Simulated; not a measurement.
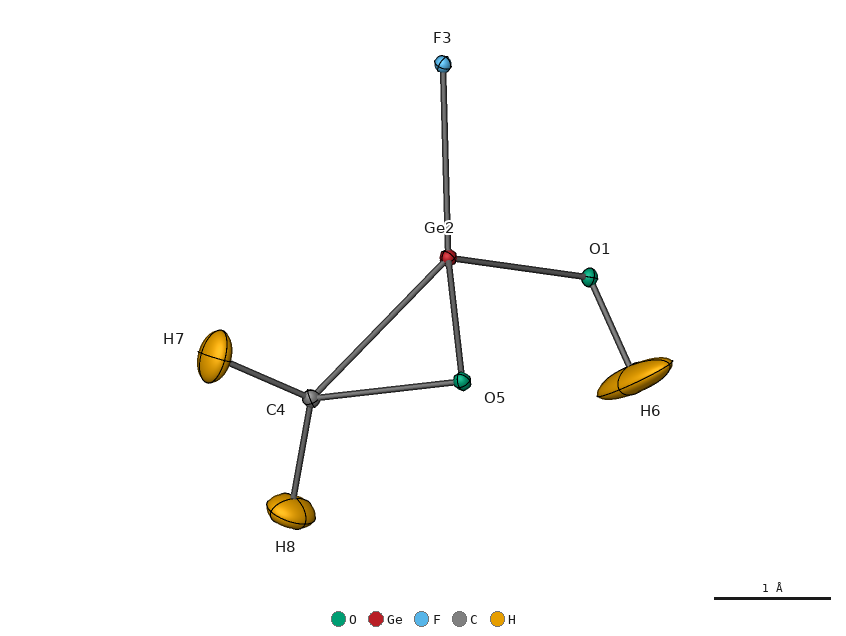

Displacement ellipsoids at the 50 % level, from the internal vibrations of the free molecule (harmonic, no overall translation or rotation; no half-axis is drawn under 0.075 Å). Vibrations computed with RKS PBE0-D4/def2-TZVP. Temperature: 0 K (zero-point motion alone).

List U_eq and the three principal root-mean-square amplitudes for each kind of atom.

```tsv
atom	U_eq (Å²)	rms amplitudes (Å)
O1	0.0020	0.037, 0.044, 0.053
Ge2	0.00036	0.015, 0.019, 0.023
F3	0.0016	0.034, 0.038, 0.048
C4	0.0022	0.038, 0.044, 0.056
O5	0.0018	0.029, 0.040, 0.055
H6	0.0383	0.077, 0.149, 0.295
H7	0.0162	0.084, 0.135, 0.152
H8	0.0160	0.084, 0.134, 0.151
```

Timing: the PBE0-D4/def2-TZVP vibrational analysis behind this (8 atoms in its input) took 3.7 min of wall time on 4 threads (processor not recorded). The program was a development build.
